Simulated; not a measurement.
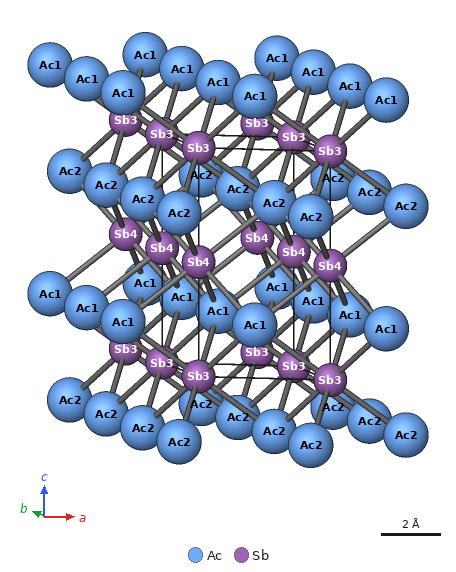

Starting structure of a crystal of AcSb (built on the antiNiAs type). Style: ball-and-stick. Shown: the cell of the calculation, repeated 1 × 2 × 1 with one cell outlined, slightly off an axis.

Level of theory: DFT PBEsol, scalar-relativistic, plane waves, PAW.

Input file:
```yaml
crystal:
  lattice:
    - [4.6650728545, 0.0, 0.0]
    - [-2.3325364273, 4.0400716025, 0.0]
    - [0.0, 0.0, 7.8920380268]
  atoms:
    - { symbol: Ac, position: [0.3333333333, 0.6666666667, 0.25] }
    - { symbol: Ac, position: [0.6666666667, 0.3333333333, 0.75] }
    - { symbol: Sb, position: [0.0, 0.0, 0.0] }
    - { symbol: Sb, position: [0.0, 0.0, 0.5] }
basis:
  ecutwfc: 600
  ecutrho_ratio: 5
kpoints:
  mp_grid: { grid: [8, 8, 4] }
hamiltonian:
  xc: pbesol
scf:
  occupations: { method: gaussian, width: 0.05 }
output:
  forces: true
  stress: true
  eigenvalues: true
relax:
  f_tol: 0.01
  max_steps: 40
  cell: { stress_tol: 0.1, fix: [volume] }
```

Command:
```bash
dft run input.yaml --threads 4 --pin off --max-ram 4096MiB --backend cpu --events-out ev --progress --plain --runs-dir out
```

### Predict the outcome.

After 3 accepted moves (4 points after the start) the energy has fallen by 0.3 meV per atom. All forces vanish by symmetry, so only the cell relaxes. Pressure: −0.04 GPa at the start and −0.01 GPa at the end. At 1 point the geometry stayed and the basis and grid were re-selected for the new cell (energy shift of less than 0.05 meV per atom at most each time). No atom moves by more than 0.005 Å relative to the cell. The drawn cell changes at constant volume: a = b 4.665 → 4.641 Å (−0.5 %), c 7.892 → 7.975 Å (+1.0 %). The space group stays P6_3/mmc (No. 194). The run took about 4 core-minutes on a shared host.

Final geometry:

```xyz
4
Lattice="4.6408 0.0000 0.0000 -2.3204 4.0191 0.0000 0.0000 0.0000 7.9748" Properties=species:S:1:pos:R:3 pbc="T T T"
Ac    0.0000    2.6794    1.9937
Ac    2.3204    1.3397    5.9811
Sb    2.3204    4.0191    0.0000
Sb    2.3204    4.0191    3.9874
```

The end point in the same view:

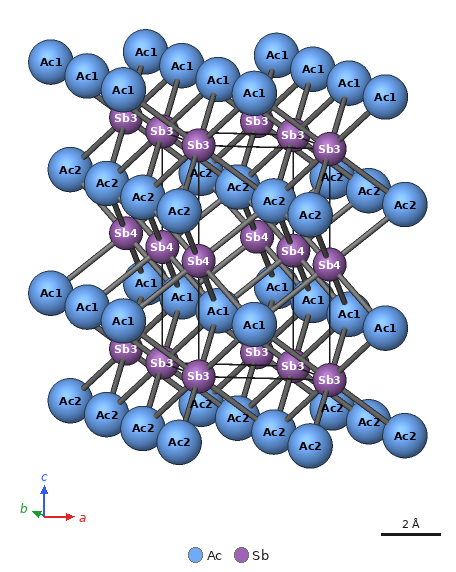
